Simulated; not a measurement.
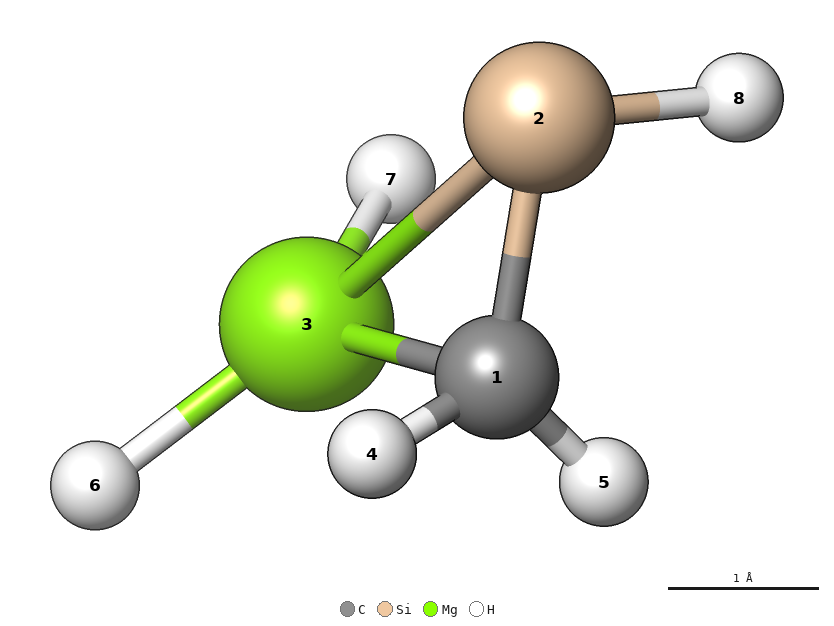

Orthographic view with a scale bar. State: charge −1, singlet. The geometry was computed by an optimisation with PBE0-D4/def2-TZVPD. No frequency run is at hand to confirm it as a minimum.

Reconstruct the coordinates (Å) as seen: x to the right, y up, z towards the viewer, origin at the mean of the atomic positions.

```xyz
8
CH5MgSi
C    0.36  -0.42   0.90
Si   0.64   1.32   1.19
Mg  -0.91  -0.06  -1.03
H   -0.47  -0.93   1.39
H    1.07  -1.12   0.46
H   -2.32  -1.14  -0.96
H   -0.35   0.91  -2.40
H    1.98   1.45   0.43
```

Run time: the PBE0-D4/def2-TZVPD run behind this (8 atoms in its input) needed 79 s (wall time) on 2 threads of Arm Neoverse V1. The host was shared with other jobs. The program was a development build.
